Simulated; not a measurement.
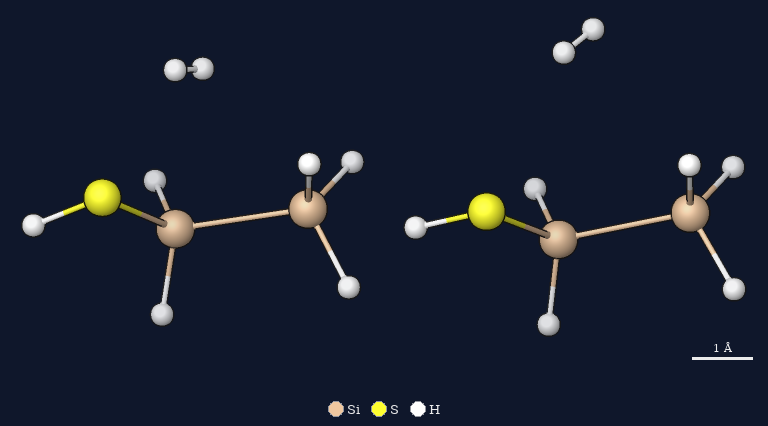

Two geometries of Si2H8S, drawn at one scale. One is the start of a relaxation, the other its converged end. A ball-and-stick model, seen face on.

The calculation used RKS r2SCAN-D4/def2-SVP. (no spin polarisation; force threshold 0.03 eV/Å; at most 50 steps)

Which of the two is the end point?

The right one is the relaxed one. The run prepares an end point of a later path (reaction) calculation, from a guessed geometry. The atom that moves furthest after the best rigid fit is an H atom (0.67 Å). By element the largest moves are H 0.67 Å, S 0.24 Å, Si 0.18 Å. Some distances before and after: H–H 0.703 → 0.760 Å. The energy falls by 0.178 eV in 5 geometry steps. The largest force component goes from 1.9 to 0.02 eV/Å. Cost: 13 s on 2 threads of Intel(R) Xeon(R) Platinum 8488C (Sapphire Rapids) (shared host), peak memory 0.16 GiB.

Limits of the set-up: the start holds two separate molecules, 2.5 Å apart at their closest, whose relative position is a soft coordinate.
